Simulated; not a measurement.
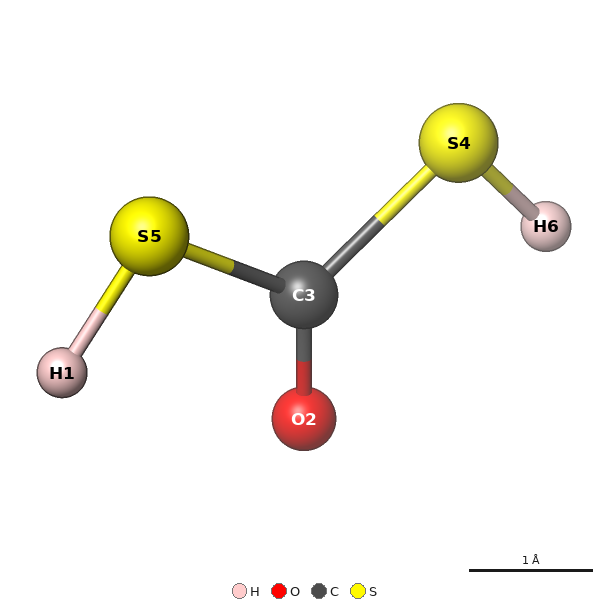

Orthographic view. Atoms fade into the background with distance from the viewer. The geometry was computed by an optimisation with PBE0-D4/def2-TZVP.

Write a Z-matrix (Å, degrees) in the order of the atom numbers, with these reference atoms: 2 to 1; 3 to 2, 1; 4 to 3, 2, 1; 5 to 1, 3, 2; 6 to 4, 3, 2.

```
H  
O    1   2.557
C    2   1.193   1    63.3
S    3   1.778   2   124.8   1   180.0
S    1   1.343   3    51.0   2   180.0
H    4   1.343   3    93.1   2     0.0
```

Cost: the PBE0-D4/def2-TZVP run behind this (6 atoms in its input) took 15 s of wall time on 2 threads of Intel Xeon Platinum 8488C. The host was shared with other jobs. The program was a development build.
